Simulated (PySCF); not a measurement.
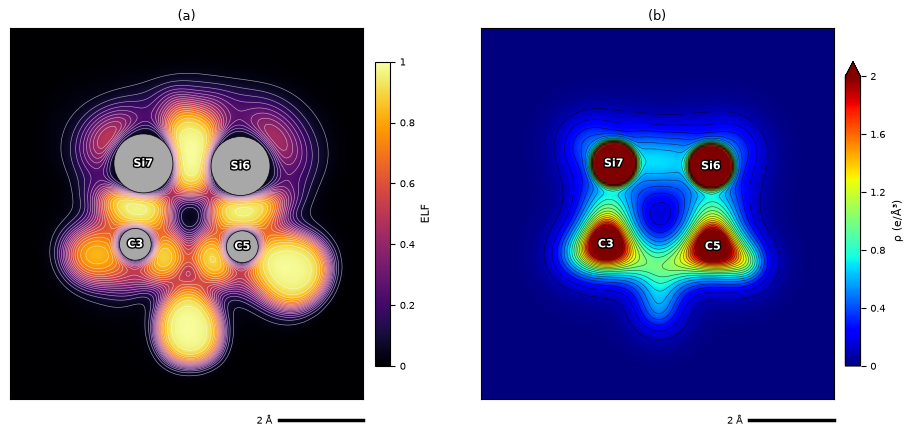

Figure. C5H9FSi2. (a) ELF; (b) electron density on the plane of atoms C3, Si7 and Si6. Grey discs cover the atomic cores in the ELF map.

Geometry: GFN2-xTB.

The calculation used PySCF, PBE0/pcSseg-1, SCF density, gas phase, non-relativistic.

The calculation's input:

```
{"job": {"kind": "nmr", "xc": "PBE0", "basis": "pcSseg-1"}, "charge": 0, "multiplicity": 1}
C      2.741812    -0.316864     0.927425
C      1.775159    -0.617179     0.287448
C      0.593336    -0.947199    -0.471764
C      0.211982     0.220310    -1.400783
C     -0.322836     1.418921    -0.611495
Si    -1.760576     0.835727     0.513300
Si    -0.898210    -1.294259     0.704432
F     -1.804086    -2.418014    -0.047664
H      3.600932    -0.068860     1.475326
H      0.821583    -1.827626    -1.082263
H      1.085206     0.520435    -1.988169
H     -0.553444    -0.125642    -2.101822
H      0.485896     1.822725     0.001999
H     -0.616242     2.209749    -1.302241
H     -3.041884     0.958950    -0.196012
H     -1.839715     1.649098     1.730188
H     -0.485911    -2.008242     1.905138
```

Command:

```sh
OMP_NUM_THREADS=1 python probes_run.py task.json out
```

Describe what can be read from this map.

Answer. The section cuts through C and Si sites.
C–Si (1.92 Å): the density is about 0.89 e/Å³ at the midpoint; the ELF peaks at about 0.95 between the atoms: a covalent bond.
Si–Si (2.31 Å): ρ is about 0.68 e/Å³ halfway; the ELF peaks at about 1 between the atoms, as expected for a shared electron pair.

The PBE0/pcSseg-1 NMR shielding run behind this (17 atoms in its input) took 2.1 min (wall time) on one thread of Intel Xeon at 2.5 GHz, with a peak memory of 0.86 GiB. The host was shared with other jobs.
